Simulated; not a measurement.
```yaml
crystal:
  periodic: [false, false, false]
  atoms:
    - {symbol: F, position_ang: [-0.168527, 0.254664, -1.538349]}
    - {symbol: O, position_ang: [0.771780, -0.866971, 0.682100]}
    - {symbol: C, position_ang: [-0.294715, 0.029683, 0.348585]}
    - {symbol: O, position_ang: [-0.286934, 1.126416, 0.951811]}
    - {symbol: H, position_ang: [1.396697, -0.256592, 1.091694]}
    - {symbol: H, position_ang: [-1.212832, -0.597806, 0.339837]}
basis:
  gaussian: {orbitals: "def2-TZVPPD.json"}
total_charge: -1
hamiltonian: {xc: pbe0, dispersion: d4}
```

Geometry: a pair of rigid molecules at a changed separation.

Describe the molecule in this file.

Formula CH₂FO₂⁻. SMILES: `O=CO.[F-]`. Judged by distances it falls into 2 fragments: F, CH2O2. It has no ring. Among its groups: carboxylic acid. Coordination, clear cases only: 1 O bent.

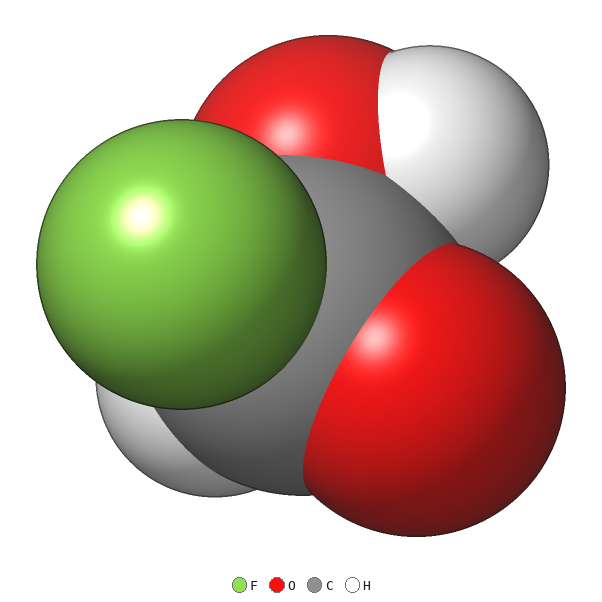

(Drawn from a calculation with the program.)

The PBE0-D4/def2-TZVPPD run behind this (6 atoms in its input) took 1.6 s on 2 threads (processor not recorded). The program was a development build.
